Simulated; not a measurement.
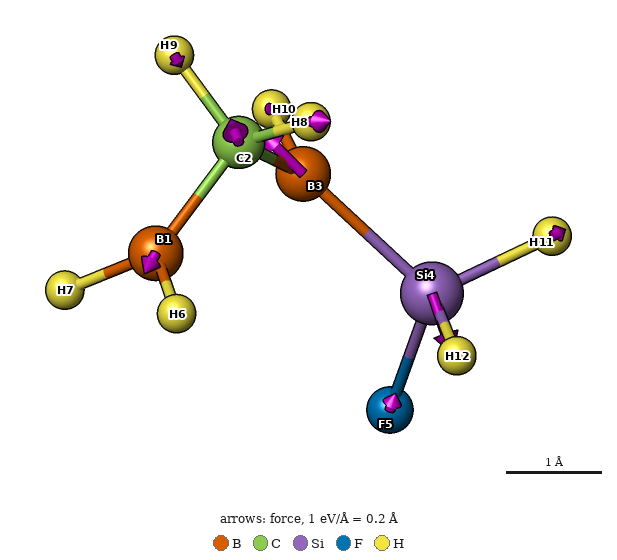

Starting geometry of CH7B2FSi (coarse preliminary run) with the computed forces as purple arrows. A ball-and-stick model, seen from a free direction.

The start comes from a force field.

The calculation used an electronic-structure code, RKS PBE-D4/def2-SVP. Set-up: force threshold 0.03 eV/Å; at most 200 steps.

Is this structure relaxed? If not, where do the atoms go?

Answer. It isn't relaxed: the largest force vector, on Si4, is 3.49 eV/Å. The final displacements have little in common with the starting forces (cosine between the two patterns 0.05). After 16 geometry steps the energy has fallen by 0.633 eV. The largest force component goes from 2.9 to 0.03 eV/Å. H10 moves most after the best rigid fit: 1.49 Å. By element the largest moves are H 1.49 Å, F 1.15 Å, B 0.56 Å, Si 0.24 Å, C 0.22 Å. Some distances before and after: B3–Si4 1.863 → 2.014 Å, Si4–H11 1.459 → 1.511 Å, Si4–F5 1.691 → 1.649 Å, C2–H8 1.071 → 1.106 Å. Bond angles that change, for instance: B3–C2–H9 112.1° → 97.3°, B3–C2–H8 109.5° → 116.1°, B1–C2–H8 111.5° → 117.3°. Among other motions, groups turn about B3–Si4 by about 60°, C2–B3 by about 55°. The run took 13 s on 4 threads of Intel Xeon 6975P-C, with other jobs on the host.
